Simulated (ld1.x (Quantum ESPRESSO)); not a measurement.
# A PAW potential for terbium, from input to tests

Do these settings give a usable potential? It is generated, then checked for transferability, scattering, ghosts and hardness.

The numbers are computed with ld1.x (Quantum ESPRESSO) 7.5 (PBE, scalar-relativistic, spin-unpolarised reference atom).

## 1. Settings

Typed settings, in words:

| Quantity | Value |
| --- | --- |
| element | terbium (Tb, Z = 65) |
| type | PAW |
| frozen core | [Kr] 4d10 |
| valence charge | 19 |
| reference configuration | 4f8 5s2 5p6 5d1 6s2 6p0 |
| partial waves | 5s (bound): rcut 1.75, rcutus 2.00 bohr; 6s (bound): rcut 1.75, rcutus 2.00 bohr; 5p (bound): rcut 2.95, rcutus 3.25 bohr; 6p (bound, empty): rcut 2.95, rcutus 3.25 bohr; 5d (bound): rcut 3.10, rcutus 3.70 bohr; 5d channel at 5.15 Ry: rcut 3.10, rcutus 3.70 bohr; 4f (bound): rcut 0.60, rcutus 0.65 bohr; 4f channel at 2.7 Ry: rcut 0.60, rcutus 0.65 bohr |
| local potential | all-electron potential smoothed inside 1.00 bohr (lloc = -2) |
| core correction | not asked for |
| augmentation charge | PSQ, inside the norm-conserving radii |

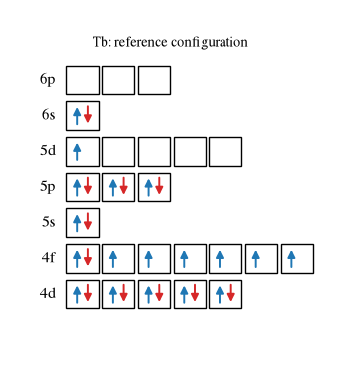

The outer shells as boxes. The arrows follow Hund's rule for the drawing; the calculation itself is spin-unpolarised.

An earlier all-electron run gives the scale for the radii.

All-electron outer shells of the reference configuration (PBE, scalar-relativistic, ld1.x):

```
shell  level (eV)  outermost node (bohr)  outermost maximum (bohr)
   4p     -287.57                   0.28                      0.53
   4d     -153.88                   0.26                      0.55
   5s      -51.27                   0.64                      1.18
   5p      -27.89                   0.69                      1.33
   4f       -8.97                      –                      0.55
   6s       -4.19                   1.57                      3.32
   5d       -2.42                   0.77                      1.94
   6p       -1.33                   1.89                      4.54
```

## 2. Generating the potential

Tb.in

```
 &input
   title='Tb', zed=65., rel=1, dft='PBE', iswitch=3,
   config='[Xe] 4f8 5d1 6s2 6p0',
   nld=4, rlderiv=4.00, eminld=-6.0, emaxld=5.0, deld=0.02
 /
 &inputp
   pseudotype=3, lpaw=.true., tm=.true., lloc=-2, rcloc=1.00,
   nlcc=.false.,
   which_augfun='PSQ', rmatch_augfun_nc=.true.,
   file_pseudopw='Tb.UPF', file_wfcaegen='ae.wfc', file_wfcncgen='nc.wfc', file_beta='beta', file_chi='chi', file_wfcusgen='us.wfc'
 /
8
5S  1  0   2.00   0.00  1.75  2.00  0.0
6S  2  0   2.00   0.00  1.75  2.00  0.0
5P  2  1   6.00   0.00  2.95  3.25  0.0
6P  3  1   0.00   0.00  2.95  3.25  0.0
5D  3  2   1.00   0.00  3.10  3.70  0.0
5D  3  2   0.00   5.15  3.10  3.70  0.0
4F  4  3   8.00   0.00  0.60  0.65  0.0
4F  4  3   0.00   2.70  0.60  0.65  0.0
 &test
   configts(1)='4f8 5s2 5p6 5d1 6s2 6p0'
 /
```

Launch:

```console
$ ld1.x < Tb.in > Tb.out
```

What the program wrote to Tb.out (without the banner and most projector matrices):

```text
     Program LD1 v.7.5
     --------------------------- All-electron run ----------------------------

     Tb
     scalar relativistic calculation

     atomic number is 65.00
     dft =PBE   lsd =0 sic =0 latt =0  beta=0.20 tr2=1.0E-14
     Exchange-correlation= PBE
                           (   1   4   3   4   0   0   0)
     mesh =1263 r(mesh) =  99.54529 a.u. xmin = -7.00 dx = 0.01250
     1 Ry =  13.60569312 eV, c = 137.03599908

     n l     nl                  e(Ry)          e(Ha)          e(eV)
     1 0     1S 1( 2.00)     -3812.2776     -1906.1388    -51868.6793
     2 0     2S 1( 2.00)      -632.3798      -316.1899     -8603.9655
     2 1     2P 1( 6.00)      -561.9317      -280.9659     -7645.4709
     3 0     3S 1( 2.00)      -140.7124       -70.3562     -1914.4895
     3 1     3P 1( 6.00)      -118.9913       -59.4957     -1618.9595
     4 0     4S 1( 2.00)       -28.2963       -14.1482      -384.9911
     4 1     4P 1( 6.00)       -21.1363       -10.5682      -287.5742
     3 2     3D 1(10.00)       -90.7048       -45.3524     -1234.1010
     5 0     5S 1( 2.00)        -3.7685        -1.8843       -51.2737
     5 1     5P 1( 6.00)        -2.0498        -1.0249       -27.8887
     4 2     4D 1(10.00)       -11.3101        -5.6550      -153.8814
     4 3     4F 1( 8.00)        -0.6593        -0.3296        -8.9697
     5 2     5D 1( 1.00)        -0.1781        -0.0891        -2.4233
     6 0     6S 1( 2.00)        -0.3083        -0.1541        -4.1941
     6 1     6P 1( 0.00)        -0.0979        -0.0489        -1.3320

     final scf error:  6.3E-15 reached in  30 iterations

     Etot =  -23417.588581 Ry,  -11708.794291 Ha, -318612.523919 eV

     Ekin =   25206.967748 Ry,   12603.483874 Ha,  342958.267744 eV
     Encl =  -57202.371831 Ry,  -28601.185916 Ha, -778277.917041 eV
     Eh   =    9088.829806 Ry,    4544.414903 Ha,  123659.829193 eV
     Exc  =    -511.014305 Ry,    -255.507153 Ha,   -6952.703815 eV

     normalization and overlap integrals

     s(1S/1S) =  1.000000  <r> =   0.0215  <r2> =    0.0006  r(max) =   0.0136
     s(2S/2S) =  1.000000  <r> =   0.0915  <r2> =    0.0099  r(max) =   0.0772
     s(2P/2P) =  1.000000  <r> =   0.0809  <r2> =    0.0080  r(max) =   0.0632
     s(3S/3S) =  1.000000  <r> =   0.2394  <r2> =    0.0655  r(max) =   0.2205
     s(3P/3P) =  1.000000  <r> =   0.2381  <r2> =    0.0657  r(max) =   0.2150
     s(4S/4S) =  1.000000  <r> =   0.5408  <r2> =    0.3301  r(max) =   0.5031
     s(4P/4P) =  1.000000  <r> =   0.5726  <r2> =    0.3729  r(max) =   0.5289
     s(3D/3D) =  1.000000  <r> =   0.2165  <r2> =    0.0551  r(max) =   0.1761
     s(5S/5S) =  1.000000  <r> =   1.3068  <r2> =    1.9213  r(max) =   1.1772
     s(5P/5P) =  1.000000  <r> =   1.5341  <r2> =    2.6766  r(max) =   1.3339
     s(4D/4D) =  1.000000  <r> =   0.6214  <r2> =    0.4479  r(max) =   0.5491
     s(4F/4F) =  1.000000  <r> =   0.8408  <r2> =    0.9337  r(max) =   0.5491
     s(5D/5D) =  1.000000  <r> =   2.8486  <r2> =   10.1273  r(max) =   1.9408
     s(6S/6S) =  1.000000  <r> =   3.9380  <r2> =   17.6463  r(max) =   3.3222
     s(6P/6P) =  1.000000  <r> =   5.6020  <r2> =   36.3090  r(max) =   4.5408

     ------------------------ End of All-electron run ------------------------

     --------------------- Generating PAW atomic setup --------------------

      Generating local potential from pseudized AE potential:
      Matching radius rcloc =   1.0000
      Enforcing V''(0)=0 (lloc=-2)

      Local pseudo, rcloc= 1.001 Estimated cut-off energy=    31.77 Ry

      Computing core charge for PAW:

       r > 0.80 : true rho core
       r < 0.80 : rho core = a sin(br)/r    a=  44.10  b=   3.31

      Integrated core pseudo-charge :  14.26
      Wfc-us  5S rcutus= 2.015  Estimated cut-off energy=    13.45 Ry
      Wfc-us  6S rcutus= 2.015  Estimated cut-off energy=    26.77 Ry
      Wfc-us  5P rcutus= 3.240  Estimated cut-off energy=     8.53 Ry
      Wfc-us  6P rcutus= 3.240  Estimated cut-off energy=     6.56 Ry
      Wfc-us  5D rcutus= 3.672  Estimated cut-off energy=     8.61 Ry
      Wfc-us  5D rcutus= 3.672  Estimated cut-off energy=     7.60 Ry
      Wfc-us  4F rcutus= 0.654  Estimated cut-off energy=   359.23 Ry
      Wfc-us  4F rcutus= 0.654  Estimated cut-off energy=   369.46 Ry

     Required augmentation: PSQ   radius:    3.700000
      Problem with multipole  5  2:  6  2 l3=  4      0.0000126
      Problem with multipole  6  2:  6  2 l3=  2      0.0000134
      Problem with multipole  6  2:  6  2 l3=  4      0.0001286

     Q pseudized with Bessel functions
     Expected ecutrho=    1596.2039 due to l1=  3   l2=  3

     Estimated PAW energy = -727.895861 Ryd

     The PAW screened D coefficients
    16.94352     7.13629     0.00000     0.00000     0.00000     0.00000
     0.00000     0.00000
     7.13629     2.97293     0.00000     0.00000     0.00000     0.00000
     0.00000     0.00000
     0.00000     0.00000    -1.08704    -0.22493     0.00000     0.00000
     0.00000     0.00000
     0.00000     0.00000    -0.22493     0.05233     0.00000     0.00000
     0.00000     0.00000
     0.00000     0.00000     0.00000     0.00000    -0.08858    -0.18198
     0.00000     0.00000
     0.00000     0.00000     0.00000     0.00000    -0.18198     0.73401
     0.00000     0.00000
     0.00000     0.00000     0.00000     0.00000     0.00000     0.00000
   -14.54681   -11.13638
     0.00000     0.00000     0.00000     0.00000     0.00000     0.00000
   -11.13638    -8.54773

     The PAW descreened D coefficients (US)
     3.02559     0.60253     0.00000     0.00000     0.00000     0.00000
     0.00000     0.00000
     0.60253     0.23514     0.00000     0.00000     0.00000     0.00000
     0.00000     0.00000
     0.00000     0.00000     7.66376     1.83162     0.00000     0.00000
     0.00000     0.00000
     0.00000     0.00000     1.83162     0.68348     0.00000     0.00000
     0.00000     0.00000
     0.00000     0.00000     0.00000     0.00000     1.96802     1.82439
     0.00000     0.00000
     0.00000     0.00000     0.00000     0.00000     1.82439   -18.61010
     0.00000     0.00000
     0.00000     0.00000     0.00000     0.00000     0.00000     0.00000
   -10.07181    -7.67633
     0.00000     0.00000     0.00000     0.00000     0.00000     0.00000
    -7.67633    -5.67978

     ------------------- End of pseudopotential generation -------------------

     [... the all-electron block is printed once more ...]


     Computing logarithmic derivative in   3.98239
     Computing logarithmic derivative in   3.98239
     Computing the partial wave expansion
     R is outside the sphere for l=    0 j= 0.00
     R is outside the sphere for l=    0 j= 0.00
     R is outside the sphere for l=    1 j= 0.00
     R is outside the sphere for l=    1 j= 0.00
     R is outside the sphere for l=    2 j= 0.00
     R is outside the sphere for l=    2 j= 0.00
     R is outside the sphere for l=    3 j= 0.00
     R is outside the sphere for l=    3 j= 0.00

     ---------------------- Testing the pseudopotential ----------------------

     Tb
     scalar relativistic calculation

     atomic number is 65.00   valence charge is 19.00
     dft = SLA  PW   PBX  PBC   lsd =0 sic =0 latt =0  beta=0.20 tr2=1.0E-14
     mesh =1263 r(mesh) =  99.54529 xmin = -7.00 dx = 0.01250

     n l     nl             e AE (Ry)        e PS (Ry)    De AE-PS (Ry)
     4 3     4F   1( 8.00)       -0.65926       -0.65910       -0.00016
     1 0     5S   1( 2.00)       -3.76855       -3.76851       -0.00004
     2 1     5P   1( 6.00)       -2.04978       -2.04974       -0.00004
     3 2     5D   1( 1.00)       -0.17811       -0.17810       -0.00001
     2 0     6S   1( 2.00)       -0.30826       -0.30825       -0.00001
     3 1     6P   1( 0.00)       -0.09790       -0.09789       -0.00000

     eps = 3.2E-15  iter =  8

     Etot =  -23417.588581 Ry,  -11708.794291 Ha, -318612.523919 eV
     Etotps =  -727.895556 Ry,    -363.947778 Ha,   -9903.523563 eV

     Ekin =     486.910325 Ry,     243.455163 Ha,    6624.752464 eV
     Encl =    -941.948573 Ry,    -470.974286 Ha,  -12815.863216 eV
     Ehrt =     238.157170 Ry,     119.078585 Ha,    3240.293369 eV
     Ecxc =    -511.014479 Ry,    -255.507239 Ha,   -6952.706180 eV

     ---------------------- End of pseudopotential test ----------------------
```

Run time: 4.2 s. Hardware: 1 thread of Intel Xeon 6975P-C, shared host. (Generation and the later configuration tests together.)

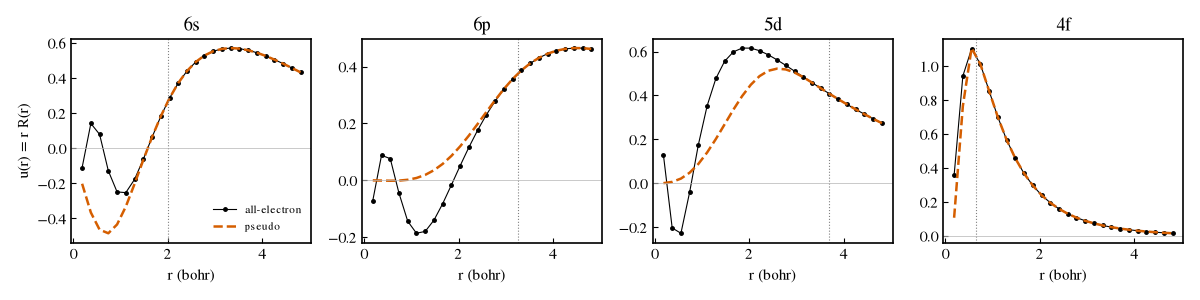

All-electron and pseudo partial waves (6s, 6p, 5d, 4f), with the matching radii dotted. The curves join 26 sampled radii, too few to resolve the innermost nodes.

[end of part 1 of 2]
